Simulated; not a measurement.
# Electronic density of states of liquid dimethyl carbonate at 320 K

Liquid dimethyl carbonate at 320 K. The cell, 84 atoms, is a snapshot of molecular dynamics with a classical force field. Computed with r²SCAN (a plane-wave cutoff of 500 eV and the Γ point alone). The curves show what each element contributes.

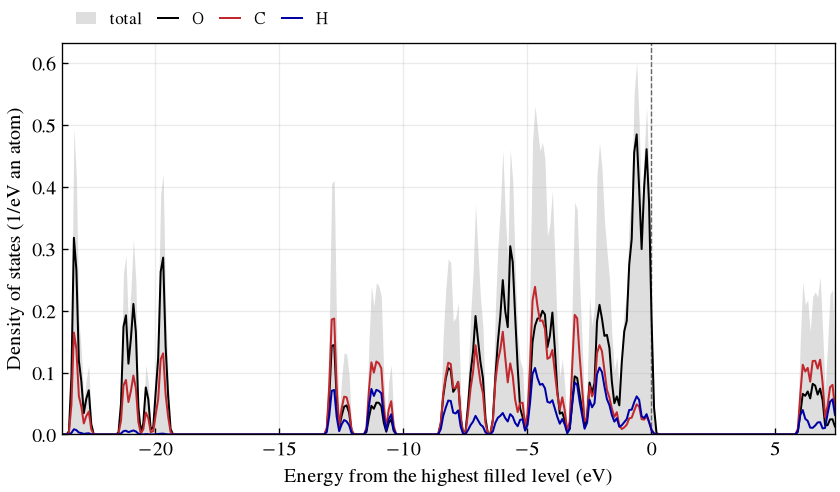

Filled and empty levels are 6.1 eV apart. Only the Γ point was run; other k-points may narrow this a little. The uppermost 1.5 eV of filled states are mostly O p (about 85 %). In the first eV above the gap, C p has the largest share (about 40 %). Above the gap the curves fall short of the total, since atomic orbitals describe the empty states only in part. Gaps from r²SCAN are as a rule too small. Another cell of the same composition would give somewhat different levels, above all at the edges of the gap, where single levels can stand apart from the rest.

Measured cost: 27 s on 8 threads of Arm Neoverse N1, shared host (SCF and DOS, r2SCAN+D4, H2CO, 84 atoms, k-mesh 1×1×1, cutoff 500 eV).
